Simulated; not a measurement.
# Layer-resolved density of states of Si/Pb(111)

The density of states of Si/Pb(111), projected onto the atoms of each layer (PBE, 5 × 5 k-points in the plane). Symbols along the top name the layers, the dashed line is the Fermi level. The brightest or darkest 1 % of values share one colour.

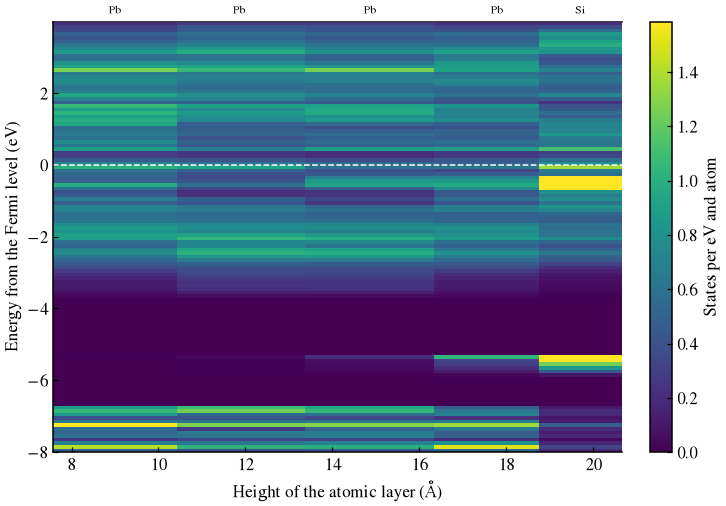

Within 1 eV of the Fermi level the Si layer at 19.7 Å (one atom a cell, where full layers have four) has the most states, 0.99 per eV and atom, and the Pb layer at 11.9 Å the fewest, 0.44. There is one Si atom to 42.4 Å² of surface. Si sits on the upper face alone, in fcc hollows; whether it would rather sit elsewhere isn't told here. The lower face is bare. Spin–orbit coupling is left out.

Unless a measurement is named, the values are calculated.

Measured cost: 2.8 min on 4 threads of Arm Neoverse V1, shared host (relaxation of atoms and DOS, PBE, SiPb16, 17 atoms, k-mesh 5×5×1, cutoff 420 eV).
